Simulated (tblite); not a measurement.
C₅H₁₅BO₂Si: geometry relaxation (part 1 of 4)

- system: C₅H₁₅BO₂Si
- method: GFN2-xTB geometry optimisation, gas phase (tblite 0.8.0)

It belongs to a series of runs on one base structure; here: CH2 replaced by C=O.

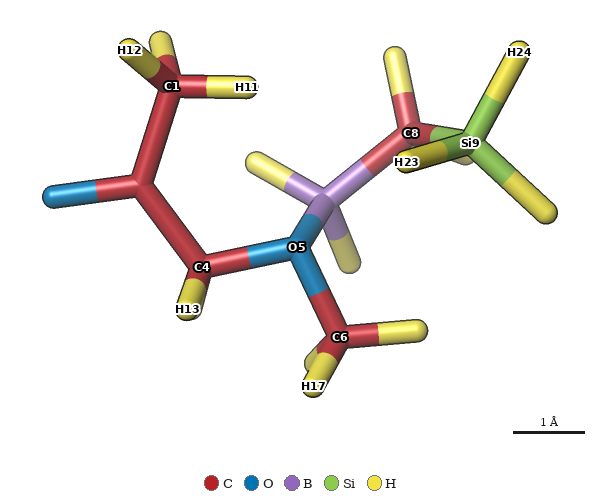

*The starting structure (stick view, seen at a tilt; atoms are numbered from 1 in the order of the input).*

### Input
```
{"job": {"kind": "relax", "xc": "GFN2-xTB", "basis": "xTB"}, "charge": 0, "multiplicity": 1}
C      2.055500     0.419600     1.375500
C      2.360700    -0.034100    -0.011300
O      3.557800    -0.310300    -0.233800
C      1.393200    -0.189400    -1.098000
O      0.075600     0.105400    -0.746900
C     -0.644800    -0.109000    -1.960400
B     -0.422600    -0.971600     0.135700
C     -1.531000    -0.481600     1.146000
Si    -2.179200     1.228700     0.769900
H      2.146900    -0.398000     2.138200
H      1.031600     0.823300     1.374400
H      2.795600     1.180900     1.710300
H      1.667800     0.571000    -1.858200
H      1.383900    -1.218300    -1.519400
H     -0.455100    -1.174200    -2.173500
H     -1.718500     0.025200    -1.797100
H     -0.225100     0.464800    -2.798100
H      0.531600    -1.422700     0.696500
H     -0.934100    -1.807200    -0.558700
H     -1.254500    -0.579200     2.229100
H     -2.422100    -1.153400     1.032200
H     -3.340900     1.101900    -0.131000
H     -1.158500     2.138000     0.256700
H     -2.725500     1.810100     2.029300
```

The first line tells a small driver script what to run in tblite; the rest is the geometry in Å.

Machine: 1 CPU thread, shared host.

Run as:
```bash
OMP_NUM_THREADS=1 python <driver script> task.json out
```

### What the program printed
```
step      E/eV     max force
  0    -799.03081    4.773
  1    -799.39710    4.533
  2    -799.64334    0.918
  3    -799.75484    0.771
  4    -799.93422    0.577
  5    -800.01091    0.623
  6    -800.08766    0.521
  7    -800.14156    0.512
  8    -800.18077    0.413
  9    -800.20241    0.290
 10    -800.21788    0.255
 11    -800.23238    0.267
 12    -800.24516    0.283
 13    -800.25550    0.211
 14    -800.26496    0.181
 15    -800.27419    0.202
 16    -800.28228    0.194
 17    -800.28833    0.159
 18    -800.29314    0.148
 19    -800.29826    0.161
 20    -800.30367    0.172
 21    -800.30846    0.164
 22    -800.31261    0.156
 23    -800.31678    0.141
 24    -800.32110    0.148
 25    -800.32516    0.139
 26    -800.32878    0.162
 27    -800.33229    0.145
 28    -800.33584    0.151
 29    -800.33917    0.111
 30    -800.34232    0.131
 31    -800.34567    0.155
 32    -800.34932    0.136
 33    -800.35272    0.125
 34    -800.35531    0.095
 35    -800.35733    0.120
 36    -800.35941    0.116
 37    -800.36191    0.096
 38    -800.36462    0.094
 39    -800.36710    0.084
 40    -800.36937    0.094
 41    -800.37143    0.092
 42    -800.37333    0.100
 43    -800.37525    0.102
 44    -800.37733    0.134
 45    -800.37935    0.123
 46    -800.38097    0.085
 47    -800.38207    0.067
 48    -800.38294    0.069
 49    -800.38391    0.092
 50    -800.38507    0.078
 51    -800.38628    0.060
 52    -800.38691    0.054
 53    -800.38765    0.057
 54    -800.38837    0.067
 55    -800.38915    0.058
 56    -800.38978    0.051
 57    -800.39034    0.050
 58    -800.39100    0.055
 59    -800.39196    0.071
 60    -800.39323    0.073
 61    -800.39449    0.093
 62    -800.39542    0.081
 63    -800.39615    0.059
 64    -800.39691    0.056
 65    -800.39785    0.070
 66    -800.39902    0.098
 67    -800.40040    0.097
 68    -800.40207    0.091
 69    -800.40388    0.141
 70    -800.40639    0.163
 71    -800.40888    0.136
 72    -800.41073    0.085
 73    -800.41182    0.065
 74    -800.41268    0.070
 75    -800.41342    0.079
 76    -800.41427    0.070
 77    -800.41532    0.064
 78    -800.41620    0.060
 79    -800.41704    0.053
 80    -800.41763    0.058
 81    -800.41816    0.050
 82    -800.41870    0.056
 83    -800.41927    0.046
 84    -800.41975    0.048
 85    -800.42011    0.042
 86    -800.42045    0.038
 87    -800.42099    0.039
 88    -800.42157    0.041
 89    -800.42229    0.039
 90    -800.42292    0.044
 91    -800.42355    0.057
 92    -800.42429    0.067
 93    -800.42512    0.067
 94    -800.42578    0.043
 95    -800.42612    0.035
 96    -800.42629    0.035
 97    -800.42649    0.029
 98    -800.42673    0.027
 99    -800.42711    0.025
100    -800.42729    0.029
101    -800.42752    0.028
102    -800.42772    0.026
103    -800.42792    0.025
104    -800.42807    0.027
105    -800.42825    0.033
106    -800.42845    0.028
107    -800.42864    0.027
108    -800.42884    0.036
109    -800.42908    0.041
110    -800.42943    0.053
111    -800.42989    0.055
112    -800.43038    0.044
113    -800.43076    0.055
114    -800.43109    0.053
115    -800.43148    0.047
116    -800.43217    0.054
117    -800.43265    0.049
118    -800.43310    0.048
119    -800.43361    0.062
120    -800.43407    0.059
121    -800.43445    0.045
122    -800.43472    0.054
123    -800.43509    0.051
124    -800.43572    0.060
125    -800.43625    0.058
126    -800.43677    0.043
127    -800.43711    0.055
128    -800.43738    0.054
129    -800.43761    0.041
130    -800.43788    0.031
131    -800.43816    0.042
132    -800.43830    0.033
133    -800.43846    0.030
134    -800.43866    0.027
135    -800.43889    0.024
136    -800.43907    0.025
137    -800.43920    0.026
138    -800.43931    0.024
139    -800.43941    0.039
140    -800.43953    0.027
141    -800.43964    0.024
142    -800.43979    0.027
143    -800.43992    0.023
144    -800.44010    0.030
145    -800.44025    0.024
146    -800.44034    0.020
147    -800.44040    0.018
148    -800.44045    0.026
149    -800.44052    0.021
150    -800.44060    0.012
151    -800.44065    0.013
152    -800.44071    0.017
153    -800.44077    0.021
154    -800.44084    0.018
155    -800.44091    0.021
156    -800.44097    0.021
157    -800.44105    0.022
158    -800.44114    0.021
159    -800.44122    0.019
160    -800.44128    0.018
161    -800.44133    0.016
162    -800.44136    0.011
163    -800.44139    0.010
164    -800.44141    0.013
165    -800.44143    0.011
166    -800.44145    0.009
```

### Trajectory as extended XYZ (Å, eV, eV/Å), 34 of the 167 frames kept, from step=0 to step=166
```
24
Properties=species:S:1:pos:R:3:forces:R:3 step=0 energy=-799.03081
C     2.0555    0.4196    1.3755   -0.7900   0.6160   0.7290
C     2.3607   -0.0341   -0.0113    4.4550  -1.0920   1.3190
O     3.5578   -0.3103   -0.2338   -2.0410   0.3770  -0.2550
C     1.3932   -0.1894   -1.0980   -0.1780   0.6690  -0.8650
O     0.0756    0.1054   -0.7469   -0.4200   0.8310  -1.9020
C    -0.6448   -0.1090   -1.9604   -0.0530  -0.0960  -0.5920
B    -0.4226   -0.9716    0.1357   -0.2510  -2.5880   1.6680
C    -1.5310   -0.4816    1.1460   -1.2930  -0.2970   1.2660
Si   -2.1792    1.2287    0.7699   -0.7470   0.3940   0.8610
H     2.1469   -0.3980    2.1382   -0.1850   0.5540  -0.9300
H     1.0316    0.8233    1.3744    0.4360  -0.0490   0.4840
H     2.7956    1.1809    1.7103   -0.4780  -0.4070  -0.4370
H     1.6678    0.5710   -1.8582    0.3210  -0.4580  -0.1150
H     1.3839   -1.2183   -1.5194    0.6680   0.4360   0.1040
H    -0.4551   -1.1742   -2.1735   -0.4790   0.3200  -0.6260
H    -1.7185    0.0252   -1.7971    0.3950   0.2580  -0.1280
H    -0.2251    0.4648   -2.7981   -0.4170   0.3720   0.2710
H     0.5316   -1.4227    0.6965   -0.0570  -0.2810   0.1000
H    -0.9341   -1.8072   -0.5587    0.2540  -0.5290   0.2440
H    -1.2545   -0.5792    2.2291   -0.1170   0.1860  -0.8930
H    -2.4221   -1.1534    1.0322    0.6140   0.4200   0.3290
H    -3.3409    1.1019   -0.1310    0.1680   0.1740  -0.1560
H    -1.1585    2.1380    0.2567    0.0290   0.1980  -0.1350
H    -2.7255    1.8101    2.0293    0.1680  -0.0060  -0.3410
24
Properties=species:S:1:pos:R:3:forces:R:3 step=5 energy=-800.01091
C     2.0457    0.4456    1.3794   -0.0440   0.0580  -0.0570
C     2.4681   -0.0595    0.0292   -0.1670   0.4540  -0.0970
O     3.6046   -0.3385   -0.2642   -0.1990  -0.0360   0.2690
C     1.4337   -0.1363   -1.0884   -0.1060  -0.0490  -0.6120
O     0.0588    0.1124   -0.8282    0.2770  -0.4300   0.0310
C    -0.6606   -0.1157   -2.0351    0.1560   0.1510   0.2220
B    -0.4838   -1.1519    0.2656    0.4370   0.0810  -0.4300
C    -1.5941   -0.4847    1.1906   -0.0450  -0.4000   0.2040
Si   -2.2172    1.2541    0.8137    0.0420  -0.1150  -0.0040
H     2.1175   -0.3755    2.0855    0.0360  -0.0770   0.1010
H     1.0275    0.8401    1.4200    0.2970  -0.0910  -0.2340
H     2.7683    1.1924    1.6910    0.0660   0.1580   0.0780
H     1.7516    0.5446   -1.9000    0.1190   0.0170   0.2420
H     1.4915   -1.1502   -1.5046    0.3000  -0.1310  -0.0230
H    -0.5249   -1.1680   -2.3034   -0.1290   0.1720  -0.4000
H    -1.7070    0.0724   -1.8215   -0.0340   0.0770  -0.0810
H    -0.2814    0.5434   -2.8180   -0.1240   0.0600  -0.0620
H     0.5514   -1.4910    0.7470   -0.3770  -0.1480   0.1400
H    -0.9118   -1.9265   -0.5224   -0.0080  -0.3450   0.2190
H    -1.2635   -0.5557    2.2274   -0.1580   0.1580   0.0930
H    -2.4484   -1.1579    1.0964   -0.2040   0.1340   0.3280
H    -3.3199    1.1345   -0.1539    0.0020   0.1380  -0.0500
H    -1.1856    2.1453    0.2565   -0.0780   0.0360   0.0530
H    -2.7321    1.8461    2.0449   -0.0590   0.1280   0.0700
24
Properties=species:S:1:pos:R:3:forces:R:3 step=10 energy=-800.21788
C     2.0560    0.4701    1.3737   -0.0650   0.0570  -0.0720
C     2.4667   -0.0158    0.0214    0.0680  -0.2460  -0.0060
O     3.5993   -0.3468   -0.2251    0.1400   0.0860   0.0120
C     1.4678   -0.1476   -1.1337    0.0240  -0.1260   0.0920
O     0.0879    0.0287   -0.8589    0.0070  -0.0820   0.0310
C    -0.6625   -0.0986   -2.0575   -0.0370   0.0120  -0.0430
B    -0.4813   -1.2026    0.2554   -0.1790  -0.0590   0.1410
C    -1.6105   -0.5248    1.2114   -0.0230   0.1430  -0.0570
Si   -2.2244    1.2305    0.8360    0.0140   0.0650  -0.0950
H     2.1199   -0.3682    2.0684    0.0570   0.0740  -0.0290
H     1.0466    0.8491    1.3879   -0.1840   0.1320  -0.0430
H     2.7670    1.2250    1.7018    0.0180   0.0260   0.0330
H     1.8073    0.5660   -1.9039   -0.1850  -0.0440   0.0820
H     1.6150   -1.1644   -1.5224    0.1210   0.0000  -0.1400
H    -0.5819   -1.1153   -2.4436    0.0020  -0.0830  -0.1090
H    -1.7030    0.1092   -1.8350   -0.0540   0.0180   0.1560
H    -0.3208    0.5968   -2.8249    0.1370   0.1720   0.0670
H     0.5036   -1.5590    0.8084   -0.0290   0.0370   0.0060
H    -0.9019   -2.0516   -0.4627   -0.0360   0.0290  -0.0460
H    -1.2906   -0.5234    2.2570    0.1070  -0.0530  -0.0640
H    -2.5084   -1.1494    1.1962    0.0680  -0.0410   0.0270
H    -3.3062    1.1807   -0.1681    0.0120   0.0280   0.0530
H    -1.2144    2.1507    0.2740    0.0080  -0.0740   0.0860
H    -2.7429    1.8805    2.0517    0.0120  -0.0700  -0.0820
24
Properties=species:S:1:pos:R:3:forces:R:3 step=15 energy=-800.27419
C     2.0414    0.4946    1.3524    0.0310  -0.0040   0.0370
C     2.4807   -0.0365    0.0223   -0.0290   0.1000   0.0530
O     3.6287   -0.3274   -0.2014   -0.0280  -0.0180  -0.0490
C     1.4833   -0.1977   -1.1345    0.0360  -0.0020   0.0570
O     0.0996   -0.0426   -0.8637   -0.0410  -0.0890   0.0270
C    -0.6628   -0.0919   -2.0676    0.0520  -0.0230   0.0910
B    -0.5151   -1.2380    0.2720    0.0520  -0.0100  -0.1250
C    -1.6227   -0.5202    1.2132    0.0300  -0.0410  -0.0150
Si   -2.2261    1.2308    0.8243   -0.0250  -0.0490   0.0860
H     2.1263   -0.3353    2.0568   -0.1610   0.0580   0.0020
H     1.0266    0.8816    1.3533    0.1010  -0.0500  -0.0470
H     2.7582    1.2406    1.7017   -0.0880   0.0350  -0.1490
H     1.7727    0.5623   -1.8730    0.0410   0.0550  -0.0500
H     1.6913   -1.1802   -1.5783   -0.0650  -0.0540  -0.0260
H    -0.6050   -1.0901   -2.5235    0.0010   0.1650   0.0430
H    -1.6973    0.1228   -1.7978    0.1410  -0.0350  -0.0300
H    -0.3012    0.6561   -2.7864   -0.0380  -0.0590   0.1890
H     0.4680   -1.5725    0.8356    0.0330  -0.0530   0.0300
H    -0.9202   -2.0873   -0.4521   -0.1150  -0.0020  -0.0140
H    -1.2652   -0.5181    2.2457    0.0510   0.0650  -0.0060
H    -2.5131   -1.1521    1.2404   -0.0380  -0.0030  -0.0210
H    -3.3089    1.2070   -0.1675   -0.0510  -0.0010  -0.0730
H    -1.2029    2.1405    0.3003    0.1390   0.0290  -0.0390
H    -2.7480    1.8736    2.0353   -0.0300  -0.0120   0.0280
24
Properties=species:S:1:pos:R:3:forces:R:3 step=20 energy=-800.30367
C     2.0340    0.5076    1.3394   -0.0500   0.0010  -0.0860
C     2.4868   -0.0443    0.0248    0.0330  -0.0050  -0.0990
O     3.6387   -0.3161   -0.2028    0.0000  -0.0280   0.0350
C     1.4931   -0.2254   -1.1293   -0.0560   0.0130  -0.0620
O     0.1092   -0.1014   -0.8399    0.0530   0.0820   0.0170
C    -0.6480   -0.0917   -2.0377   -0.0270   0.0480   0.0010
B    -0.5177   -1.2562    0.2519   -0.0060  -0.0540   0.0780
C    -1.6187   -0.5220    1.2036    0.0210  -0.0040  -0.0060
Si   -2.2268    1.2291    0.8218    0.0330   0.0250  -0.0710
H     2.0816   -0.3045    2.0624   -0.0070   0.0240   0.0630
H     1.0234    0.8933    1.3143   -0.0620   0.0290  -0.0750
H     2.7389    1.2715    1.6614    0.0110   0.0130   0.0060
H     1.7535    0.5640   -1.8565    0.0280  -0.0780   0.0620
H     1.7065   -1.1945   -1.6087   -0.0040   0.0600   0.0940
H    -0.6061   -1.0538   -2.5532    0.0660  -0.0710   0.0160
H    -1.6759    0.1204   -1.7706   -0.1200  -0.0040   0.0780
H    -0.2844    0.6877   -2.7090    0.0450   0.1090  -0.0090
H     0.4529   -1.5984    0.8454   -0.0560  -0.1330  -0.0940
H    -0.9679   -2.0999   -0.4574    0.0310  -0.0090   0.0210
H    -1.2336   -0.5003    2.2279   -0.0270   0.0090  -0.0380
H    -2.5121   -1.1530    1.2543    0.0710   0.0320   0.0140
H    -3.3140    1.2194   -0.1795    0.0970   0.0120   0.0200
H    -1.1651    2.1264    0.3116   -0.0730  -0.0780   0.0310
H    -2.7601    1.8617    2.0336   -0.0040   0.0050   0.0040
24
Properties=species:S:1:pos:R:3:forces:R:3 step=25 energy=-800.32516
C     2.0151    0.5231    1.3115   -0.0110   0.0490   0.0360
C     2.4940   -0.0496    0.0157   -0.0290  -0.0670   0.1030
O     3.6477   -0.3218   -0.1982   -0.0130  -0.0200   0.0230
C     1.4970   -0.2393   -1.1291    0.0480  -0.0150   0.0590
O     0.1197   -0.1212   -0.8230   -0.0150   0.0080   0.0180
C    -0.6470   -0.0739   -2.0154    0.0260   0.0210   0.0230
B    -0.5273   -1.2923    0.2536   -0.0040   0.0130  -0.0370
C    -1.6062   -0.5228    1.1945   -0.0020  -0.0150   0.0690
Si   -2.2211    1.2243    0.8179    0.0040  -0.0220   0.0280
H     2.0375   -0.2585    2.0727    0.0200   0.0390  -0.0840
H     1.0056    0.9105    1.2488   -0.0220   0.0260  -0.0580
H     2.7163    1.2962    1.6235   -0.0270   0.0050   0.0320
H     1.7591    0.5535   -1.8445   -0.0080   0.0120  -0.0900
H     1.7198   -1.2023   -1.6046   -0.0270  -0.0660  -0.0160
H    -0.5855   -1.0214   -2.5652    0.0090   0.1030   0.0390
H    -1.6801    0.1135   -1.7296    0.0770  -0.0220  -0.0360
H    -0.2724    0.7425   -2.6412   -0.1330  -0.0130  -0.0380
H     0.4310   -1.6817    0.8289    0.0480  -0.0390   0.0190
H    -0.9979   -2.1219   -0.4548   -0.0190   0.0150  -0.0830
H    -1.2144   -0.4773    2.2115    0.0620  -0.0180   0.0960
H    -2.4976   -1.1469    1.2747   -0.0450  -0.0540   0.0060
H    -3.2873    1.2359   -0.1939   -0.0200  -0.0070  -0.0620
H    -1.1488    2.0986    0.3256    0.0630   0.0850  -0.0230
H    -2.7690    1.8524    2.0279    0.0180  -0.0180  -0.0240
```

Time and hardware: the GFN2-xTB geometry optimisation behind this (24 atoms in its input) took 1.2 s on one thread of Arm Neoverse V2, with a peak memory of 0.18 GiB. The machine was shared with other jobs, which can slow a run.
